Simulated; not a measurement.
## Run report: SiH₅SF, nudged elastic band

SiH₅SF, computed with RKS PBE0-D4/def2-SVP.

It belongs to a series of runs on one base structure; here: band between the two ends. Figures and captions count atoms from 1; the log counts them from 0 in places.

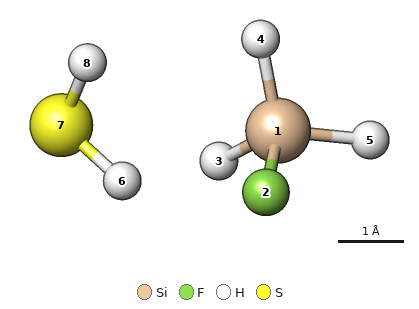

The structure as given in the input (ball-and-stick view, seen at a tilt; atoms are numbered from 1 in the order of the input). Bond lengths as drawn: F–Si 1.63 Å, H–S 1.35 Å and H–Si 1.49 Å.

Results in brief:

| quantity | value |
| --- | --- |
| outcome | converged |
| highest image above the start | 1.584 eV |
| highest image above the end | 1.097 eV |
| hardware | 2 threads of AMD EPYC (Zen 5), 16 GiB of memory available, shared host |
| wall time | 34 s (CPU time 63 s) |
| peak memory | 0.18 GiB |

Remarks:

Whether the highest image is a saddle point, and of what order, was not checked.

Input file:
```yaml
crystal:
  periodic: [false, false, false]
  atoms:
    - { symbol: Si, position_ang: [-0.539513, 0.347833, -1.12526] }
    - { symbol: F, position_ang: [1.079965, 0.214216, -0.949774] }
    - { symbol: H, position_ang: [-1.147525, -1.006931, -1.064206] }
    - { symbol: H, position_ang: [-1.068406, 1.240879, -0.060108] }
    - { symbol: H, position_ang: [-0.777195, 0.958712, -2.46381] }
    - { symbol: H, position_ang: [1.365868, -0.833632, 1.06374] }
    - { symbol: S, position_ang: [0.478778, -1.083944, 2.050032] }
    - { symbol: H, position_ang: [0.608029, 0.162867, 2.549484] }
basis:
  gaussian: { orbitals: def2-SVP }
hamiltonian:
  xc: pbe0
  dispersion: d4
neb:
  order_check: false
  images: 5
  f_tol: 0.05
  max_iterations: 60
  final_atoms:
    - { symbol: Si, position_ang: [-0.88285368, 0.26130042, -0.34814027] }
    - { symbol: F, position_ang: [2.01347508, -0.8876222, -0.85911995] }
    - { symbol: H, position_ang: [-1.1042285, -0.96051312, -1.16278013] }
    - { symbol: H, position_ang: [-2.18697841, 0.9084397, -0.02432581] }
    - { symbol: H, position_ang: [0.00693747, 1.24016932, -1.0271042] }
    - { symbol: H, position_ang: [1.69194867, -0.86710941, 0.01797917] }
    - { symbol: S, position_ang: [0.05194558, -0.46003786, 1.47840101] }
    - { symbol: H, position_ang: [0.40975479, 0.76537315, 1.92518818] }
  initial_path:
    images:
      - { positions_ang: [[-0.539513, 0.347833, -1.12526], [1.079965, 0.214216, -0.949774], [-1.147525, -1.006931, -1.064206], [-1.068406, 1.240879, -0.060108], [-0.777195, 0.958712, -2.46381], [1.365868, -0.833632, 1.06374], [0.478778, -1.083944, 2.050032], [0.608029, 0.162867, 2.549484]] }
      - { positions_ang: [[-0.56754371, 0.29305112, -0.95904246], [1.12065881, -0.06035922, -0.92298209], [-1.10093998, -1.02373477, -1.13230236], [-1.34029771, 1.06881024, -0.06650397], [-0.48416005, 1.09490963, -1.99374068], [1.33632795, -0.83250444, 0.81240426], [0.37836762, -0.88055821, 1.92461296], [0.65758807, 0.34038566, 2.33765233]] }
      - { positions_ang: [[-0.59557443, 0.23826925, -0.79282491], [1.16135262, -0.33493445, -0.89619017], [-1.05435496, -1.04053854, -1.20039872], [-1.61218943, 0.89674148, -0.07289993], [-0.1911251, 1.23110725, -1.52367136], [1.30678791, -0.83137689, 0.56106853], [0.27795723, -0.67717242, 1.79919392], [0.70714715, 0.51790432, 2.12582065]] }
      - { positions_ang: [[-0.62360514, 0.18348737, -0.62660737], [1.20204643, -0.60950967, -0.86939826], [-1.00776994, -1.05734232, -1.26849508], [-1.88408114, 0.72467272, -0.0792959], [0.10190985, 1.36730488, -1.05360204], [1.27724786, -0.83024933, 0.30973279], [0.17754685, -0.47378663, 1.67377487], [0.75670622, 0.69542297, 1.91398898]] }
      - { positions_ang: [[-0.71002132, 0.20942506, -0.533785], [1.47252265, -0.70221384, -0.86597216], [-1.03992279, -1.02506592, -1.23325676], [-1.9850469, 0.78592838, -0.06097254], [0.07025239, 1.32492636, -1.04476943], [1.41548147, -0.84253602, 0.21248159], [0.13567976, -0.46920371, 1.60865025], [0.64105575, 0.7187397, 1.91772205]] }
      - { positions_ang: [[-0.7964375, 0.23536274, -0.44096264], [1.74299886, -0.79491802, -0.86254606], [-1.07207565, -0.99278952, -1.19801844], [-2.08601265, 0.84718404, -0.04264918], [0.03859493, 1.28254784, -1.03593681], [1.55371507, -0.85482272, 0.11523038], [0.09381267, -0.46462079, 1.54352563], [0.52540527, 0.74205642, 1.92145511]] }
      - { positions_ang: [[-0.88285368, 0.26130042, -0.34814027], [2.01347508, -0.8876222, -0.85911995], [-1.1042285, -0.96051312, -1.16278013], [-2.18697841, 0.9084397, -0.02432581], [0.00693747, 1.24016932, -1.0271042], [1.69194867, -0.86710941, 0.01797917], [0.05194558, -0.46003786, 1.47840101], [0.40975479, 0.76537315, 1.92518818]] }
```

Launch command:
```bash
dft run input.yaml --threads 2 --pin off --max-ram 3072MiB --backend cpu --events-out ev --progress --plain --runs-dir out
```

Log:
```
Engine: dft, x86_64-unknown-linux-gnu
Functional definition: PBE0
  parameter a = 0.25
  parameter kappa = 0.804
  parameter beta = 0.06672455060314922
  exchange = (1 - a)*pbe_x(kappa = kappa, mu = beta*pi^2/3) + a*exact_x
  correlation = pbe_c(beta = beta)
763 factors; integrals over basis functions are off by at most 4.7e-4 eV
mean field evaluation 1: about -21493.2914 eV, gradient 2.7e1 eV
mean field evaluation 2: about -21492.2520 eV, gradient 3.9e1 eV
mean field evaluation 4: about -21494.4854 eV, gradient 7.2e-1 eV
mean field evaluation 8: about -21494.4924 eV, gradient 2.8e-3 eV
mean field -21494.49235369 eV, -789.9080245080 hartree, gradient 6.2e-5 eV, S^2 0.000000; 0 other end points of the search recorded, 0 dependent functions left out
the calculation of the forces begins
reference -21494.49237820 eV, -789.9080254087 hartree; 22, 22 occupied and 53, 53 virtual orbitals, 763 factors
765 factors; integrals over basis functions are off by at most 1.1e-3 eV
mean field evaluation 16: about -21493.9849 eV, gradient 5.5e-1 eV
mean field -21493.99395940 eV, -789.8897088556 hartree, gradient 5.3e-5 eV, S^2 0.000000; 0 other end points of the search recorded, 0 dependent functions left out
[... from here on the field's lines of each further geometry are left out, up to the last ...]
NEB iter   1: max|band force component| = 4.099e0 eV/Å  barrier→ = 2.4940 eV  barrier← = 2.0072 eV  Δτ_max = 0.1970 Å  (163 SCF iters)
NEB iter   2: max|band force component| = 1.668e0 eV/Å  barrier→ = 1.7028 eV  barrier← = 1.2161 eV  Δτ_max = 0.1954 Å  (139 SCF iters)
NEB iter   3: max|band force component| = 1.797e0 eV/Å  barrier→ = 1.7229 eV  barrier← = 1.2362 eV  Δτ_max = 0.1945 Å  (133 SCF iters)
NEB iter   4: max|band force component| = 1.344e0 eV/Å  barrier→ = 1.6433 eV  barrier← = 1.1566 eV  Δτ_max = 0.1939 Å  (133 SCF iters)
NEB iter   5: max|band force component| = 1.655e0 eV/Å  barrier→ = 1.5152 eV  barrier← = 1.0285 eV  Δτ_max = 0.1004 Å  (134 SCF iters)
NEB iter   6: max|band force component| = 1.281e0 eV/Å  barrier→ = 1.4726 eV  barrier← = 0.9858 eV  Δτ_max = 0.1013 Å  (123 SCF iters)
NEB iter   7: max|band force component| = 4.807e-1 eV/Å  barrier→ = 1.4243 eV  barrier← = 0.9375 eV  CI = image 4  Δτ_max = 0.2000 Å  (135 SCF iters)
NEB iter   8: max|band force component| = 4.995e-1 eV/Å  barrier→ = 1.5376 eV  barrier← = 1.0509 eV  CI = image 4  Δτ_max = 0.1006 Å  (131 SCF iters)
NEB iter   9: max|band force component| = 3.728e-1 eV/Å  barrier→ = 1.5767 eV  barrier← = 1.0900 eV  CI = image 4  Δτ_max = 0.1161 Å  (133 SCF iters)
NEB iter  10: max|band force component| = 2.733e-1 eV/Å  barrier→ = 1.5939 eV  barrier← = 1.1072 eV  CI = image 4  Δτ_max = 0.0691 Å  (132 SCF iters)
NEB iter  11: max|band force component| = 1.902e-1 eV/Å  barrier→ = 1.5888 eV  barrier← = 1.1021 eV  CI = image 4  Δτ_max = 0.0565 Å  (131 SCF iters)
NEB iter  12: max|band force component| = 8.061e-2 eV/Å  barrier→ = 1.5867 eV  barrier← = 1.0999 eV  CI = image 4  Δτ_max = 0.0237 Å  (132 SCF iters)
NEB iter  13: max|band force component| = 5.496e-2 eV/Å  barrier→ = 1.5850 eV  barrier← = 1.0982 eV  CI = image 4  Δτ_max = 0.0109 Å  (127 SCF iters)
NEB iter  14: max|band force component| = 3.460e-2 eV/Å  barrier→ = 1.5845 eV  barrier← = 1.0977 eV  CI = image 4  Δτ_max = 0.0069 Å  (106 SCF iters)
the calculation of the forces begins
reference -21493.71063178 eV, -789.8792967575 hartree; 22, 22 occupied and 53, 53 virtual orbitals, 765 factors
765 factors; integrals over basis functions are off by at most 1.1e-3 eV
mean field -21492.89143670 eV, -789.8491918938 hartree, gradient 5.7e-5 eV, S^2 0.000000; 1 other end points of the search recorded, 0 dependent functions left out
the calculation of the forces begins
reference -21492.89145934 eV, -789.8491927256 hartree; 22, 22 occupied and 53, 53 virtual orbitals, 765 factors
NEB iter  15: max|band force component| = 3.034e-2 eV/Å  barrier→ = 1.5841 eV  barrier← = 1.0974 eV  CI = image 4  Δτ_max = 0.0000 Å  (142 SCF iters)
```

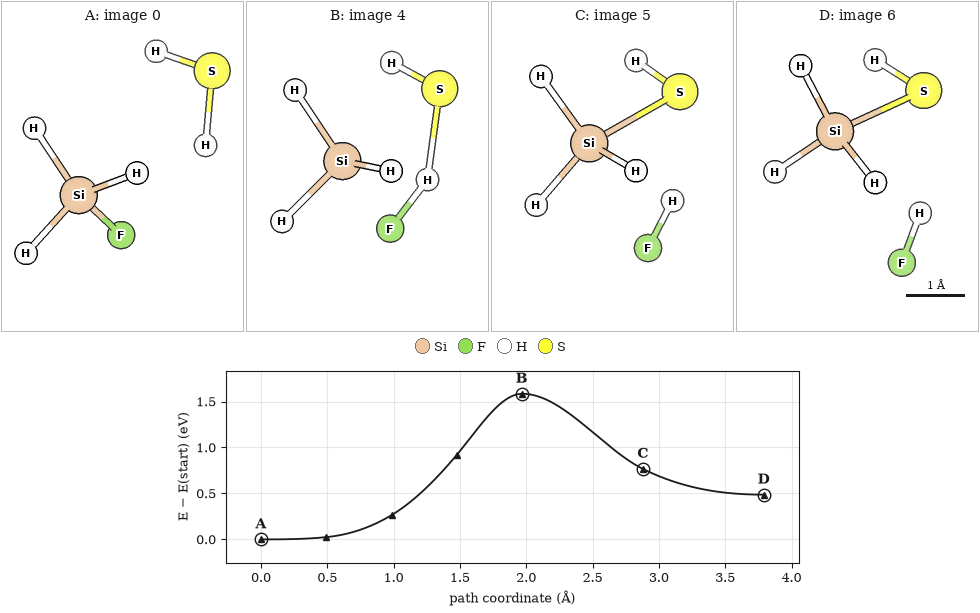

Images of the last band (counted from 0; ball-and-stick, seen at a tilt) above the energy along the path; the line is a cubic interpolation that uses the forces. The highest image is number 4, 1.584 eV above the start and 1.097 eV above the end (the climbing image); the end lies 0.487 eV above the start. The path is 3.79 Å long. The band converged in 15 iterations.

```
Total energy: -21493.01066972 eV, -789.8535736265 hartree
Atom 0 at    -0.521384     0.186851    -0.606291 Å, force     0.009019    -0.004030    -0.001444 eV/Å
Atom 1 at     1.385110    -0.223836    -0.697554 Å, force    -0.013817     0.000833    -0.027656 eV/Å
Atom 2 at    -1.153195    -1.070153    -1.081013 Å, force     0.008896     0.001802     0.002314 eV/Å
Atom 3 at    -1.485319     1.057960     0.139339 Å, force    -0.007250     0.001399     0.006031 eV/Å
Atom 4 at    -0.178958     1.057617    -1.775295 Å, force     0.004158     0.005266    -0.004928 eV/Å
Atom 5 at     1.305257    -0.622115     0.344213 Å, force    -0.011194    -0.008617     0.034970 eV/Å
Atom 6 at     0.184180    -0.784454     1.542247 Å, force     0.014015     0.007252    -0.009706 eV/Å
Atom 7 at     0.464309     0.398129     2.134452 Å, force    -0.003827    -0.003906     0.000419 eV/Å
Dipole moment:     0.046909     0.148083     0.132078 e Å
this run last wrote the band of iteration 15 to [file]; this run last wrote the band within `neb.f_tol` of iteration 14 to [file]
```

The last band as extended XYZ (Å, eV, eV/Å):
```
8
Properties=species:S:1:pos:R:3:forces:R:3 image=0 energy=-21494.59479
Si   -0.5395    0.3478   -1.1253   -0.0012  -0.0021  -0.0008
F     1.0800    0.2142   -0.9498    0.0001   0.0011   0.0003
H    -1.1475   -1.0069   -1.0642   -0.0005   0.0007  -0.0002
H    -1.0684    1.2409   -0.0601    0.0008   0.0004   0.0003
H    -0.7772    0.9587   -2.4638    0.0004   0.0001  -0.0002
H     1.3659   -0.8336    1.0637    0.0002   0.0002   0.0000
S     0.4788   -1.0839    2.0500    0.0003   0.0007   0.0008
H     0.6080    0.1629    2.5495   -0.0001  -0.0011  -0.0001
8
Properties=species:S:1:pos:R:3:forces:R:3 image=1 energy=-21494.56995
Si   -0.5074    0.3140   -1.0418   -0.0060   0.0196  -0.0435
F     1.1098    0.1280   -0.8683   -0.0129   0.0418  -0.0179
H    -1.1439   -1.0268   -1.1259    0.0060   0.0131  -0.0170
H    -1.0577    1.1094    0.0877    0.0360   0.0228  -0.0239
H    -0.6771    1.0700   -2.3116   -0.0634  -0.0060  -0.0654
H     1.3072   -0.9040    0.9834    0.0179  -0.0382   0.0635
S     0.4356   -1.0059    2.0097    0.0205  -0.0304   0.0652
H     0.5336    0.3154    2.2670    0.0019  -0.0227   0.0390
8
Properties=species:S:1:pos:R:3:forces:R:3 image=2 energy=-21494.33021
Si   -0.4715    0.2698   -0.9168   -0.0099   0.0967  -0.2872
F     1.1577    0.0082   -0.7979   -0.1277   0.2245  -0.0286
H    -1.1552   -1.0356   -1.1090    0.0280   0.0326  -0.0771
H    -1.1551    1.0523    0.1549    0.3062  -0.0075  -0.0066
H    -0.4506    1.1262   -2.1199   -0.3006   0.0577  -0.3579
H     1.2366   -0.8209    0.8086    0.0041  -0.1852   0.3572
S     0.3367   -0.9474    1.8163    0.1042  -0.1625   0.3337
H     0.5013    0.3474    2.1638   -0.0044  -0.0562   0.0664
8
Properties=species:S:1:pos:R:3:forces:R:3 image=3 energy=-21493.67298
Si   -0.4593    0.2212   -0.7598    0.2488   0.1011  -0.5738
F     1.2389   -0.0939   -0.7697   -0.5650   0.4675  -0.2636
H    -1.1474   -1.0523   -1.0934    0.0428   0.0191  -0.0370
H    -1.3378    1.0397    0.1563    0.5112  -0.1087   0.0162
H    -0.2740    1.1182   -1.9146   -0.3651   0.1995  -0.5283
H     1.2351   -0.7131    0.6174   -0.2685  -0.3195   1.0413
S     0.2694   -0.8772    1.6263    0.3430  -0.2884   0.3379
H     0.4750    0.3575    2.1377    0.0529  -0.0706   0.0072
8
Properties=species:S:1:pos:R:3:forces:R:3 image=4 energy=-21493.01065
Si   -0.5214    0.1869   -0.6063    0.0090  -0.0040  -0.0014
F     1.3851   -0.2238   -0.6976   -0.0138   0.0008  -0.0277
H    -1.1532   -1.0702   -1.0810    0.0089   0.0018   0.0023
H    -1.4853    1.0580    0.1393   -0.0073   0.0014   0.0060
H    -0.1790    1.0576   -1.7753    0.0042   0.0053  -0.0049
H     1.3053   -0.6221    0.3442   -0.0112  -0.0086   0.0350
S     0.1842   -0.7845    1.5422    0.0140   0.0073  -0.0097
H     0.4643    0.3981    2.1345   -0.0038  -0.0039   0.0004
8
Properties=species:S:1:pos:R:3:forces:R:3 image=5 energy=-21493.82753
Si   -0.7609    0.2047   -0.4320   -0.2229   0.0257   0.1547
F     1.8217   -0.4853   -0.7749    0.3941  -0.2174  -0.0935
H    -1.2555   -1.0479   -1.0612   -0.0867   0.0305   0.0006
H    -1.8384    1.0886    0.0718   -0.3295   0.0085  -0.0413
H    -0.0012    1.0000   -1.4382    0.1465  -0.0209   0.3278
H     1.5710   -0.6656    0.1208    0.2396  -0.0421  -0.2022
S     0.0690   -0.6249    1.4474   -0.0884   0.1218  -0.0908
H     0.3942    0.5304    2.0666   -0.0525   0.0940  -0.0554
8
Properties=species:S:1:pos:R:3:forces:R:3 image=6 energy=-21494.10804
Si   -0.8829    0.2613   -0.3481    0.0030  -0.0021   0.0029
F     2.0135   -0.8876   -0.8591    0.0026   0.0038  -0.0050
H    -1.1042   -0.9605   -1.1628   -0.0037  -0.0023  -0.0043
H    -2.1870    0.9084   -0.0243   -0.0001   0.0001  -0.0008
H     0.0069    1.2402   -1.0271   -0.0009   0.0013   0.0005
H     1.6919   -0.8671    0.0180   -0.0045  -0.0055   0.0076
S     0.0519   -0.4600    1.4784    0.0085   0.0207   0.0030
H     0.4098    0.7654    1.9252   -0.0049  -0.0160  -0.0038
```
